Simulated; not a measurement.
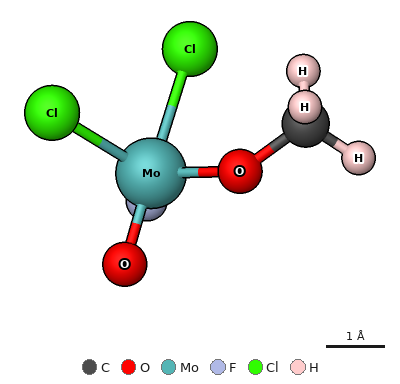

Starting structure of CH3Cl2FMoO2. The picture is a ball-and-stick view, seen at a tilt.

The start comes from PBE-D4/def2-SVP.

The calculation used RKS PBE0-D4/def2-TZVP.

Input
```yaml
crystal:
  periodic: [false, false, false]
  atoms:
    - {symbol: C, position_ang: [0.444026, -1.669958, 0.022430]}
    - {symbol: O, position_ang: [-0.496253, -0.614596, -0.104630]}
    - {symbol: Mo, position_ang: [-0.568772, 1.217739, -0.127443]}
    - {symbol: O, position_ang: [-2.223203, 1.304336, -0.497931]}
    - {symbol: F, position_ang: [-0.143662, 2.270930, -1.596999]}
    - {symbol: Cl, position_ang: [-0.777213, 2.056405, 1.975340]}
    - {symbol: Cl, position_ang: [1.842660, 1.219891, 0.158372]}
    - {symbol: H, position_ang: [1.472512, -1.261426, 0.113652]}
    - {symbol: H, position_ang: [0.177571, -2.250905, 0.929404]}
    - {symbol: H, position_ang: [0.355635, -2.323417, -0.869294]}
basis:
  gaussian: {orbitals: def2-TZVP}
hamiltonian: {xc: pbe0, dispersion: d4}
relax: {f_tol: 0.005, max_steps: 150}
```

Run as
```bash
dft run in.yaml --threads 4 --pin off --events-out ev --progress --plain --max-ram 11315MiB
```

Predict the outcome.

Answer. After 37 accepted moves (40 points after the start) the energy has fallen by 72.7 kJ/mol. The largest force component goes from 1.7 to 0.0031 eV/Å. The line search rejected the trial steps at points 28, 30, 34 of the run, counted from 0. The atom that moves furthest after the best rigid fit is Cl7 (2.31 Å). By element the largest moves are Cl 2.31 Å, F 1.32 Å, H 0.79 Å, O 0.53 Å, Mo 0.19 Å, C 0.15 Å. Among the contacts that change: Mo3–Cl7 2.428 → 2.287 Å, Mo3–O4 1.698 → 1.644 Å, Mo3–Cl6 2.273 → 2.303 Å, C1–O2 1.419 → 1.399 Å. Bond angles that change, for instance: O4–Mo3–Cl7 173.4° → 102.5°, O2–Mo3–Cl7 87.7° → 154.7°, O2–Mo3–F5 124.6° → 87.7°. Among other motions, groups turn about C1–O2 by about 55°.

The structure at the end:

```xyz
10

C     0.3031   -1.7005   -0.0219
O    -0.4812   -0.5900   -0.3497
Mo   -0.3779    1.2280   -0.1444
O    -1.8964    1.7241   -0.5334
F     0.7016    1.2633   -1.6559
Cl   -0.3374    0.7915    2.1161
Cl    0.6667    3.1932    0.3839
H     1.2916   -1.6203   -0.4841
H     0.4145   -1.7401    1.0685
H    -0.2014   -2.6003   -0.3762
```

The end point in the same view:

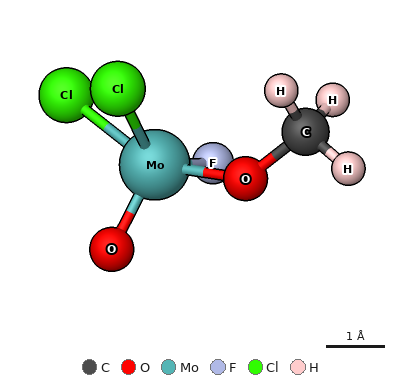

Cost: the PBE0-D4/def2-TZVP relaxation behind this (10 atoms in its input) needed 5 min of wall time on 4 threads of Arm Neoverse V2. The host was shared with other jobs. The program was a development build.
